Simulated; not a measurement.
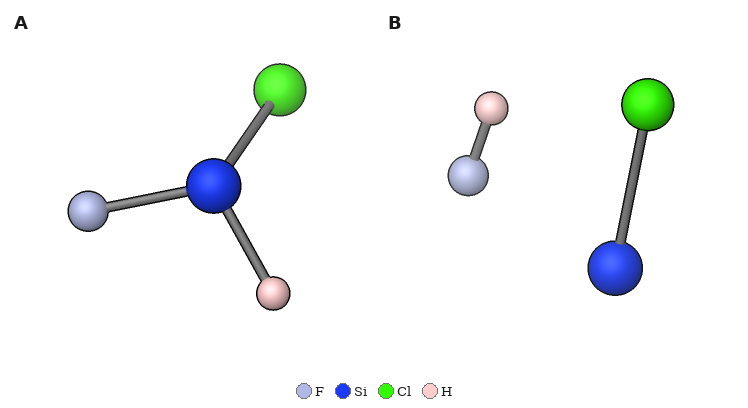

2 stationary structures of one formula. Charge 0, doublet. Geometries: PBE0-D4/def2-TZVP. Electronic energies: UHF-CCSD(T) (frozen core)/def2-TZVPP, without zero-point energy. No frequency run is at hand to confirm each as a minimum.

Rank them by energy, lowest first.

Answer. A is lowest (C1); B lies 52.5 kcal/mol above it (Cs).

Give E(B) − E(A) in kcal/mol at these levels too: UHF-CCSD(T) (frozen core)/def2-TZVPP; r2SCAN-D4/def2-TZVPP; PBE0-D4/def2-TZVPP; PBE-D4/def2-TZVPP; ωB97M-V/def2-TZVPP; B3LYP-D4/def2-TZVPP; PBE0-D4/def2-TZVP.

| level | E(B) − E(A) (kcal/mol) |
| --- | --- |
| UHF-CCSD(T) (frozen core)/def2-TZVPP | +52.5 |
| r2SCAN-D4/def2-TZVPP | +57.3 |
| PBE0-D4/def2-TZVPP | +52.7 |
| PBE-D4/def2-TZVPP | +49.8 |
| ωB97M-V/def2-TZVPP | +50.8 |
| B3LYP-D4/def2-TZVPP | +52.0 |
| PBE0-D4/def2-TZVP | +53.9 |

Cost: 14 timed runs behind this (inputs of 4 atoms) took 1.4 to 29 s of wall time each (median 4.7 s), on 2 threads of Arm Neoverse V2. The hosts were shared, and the program was a development build.
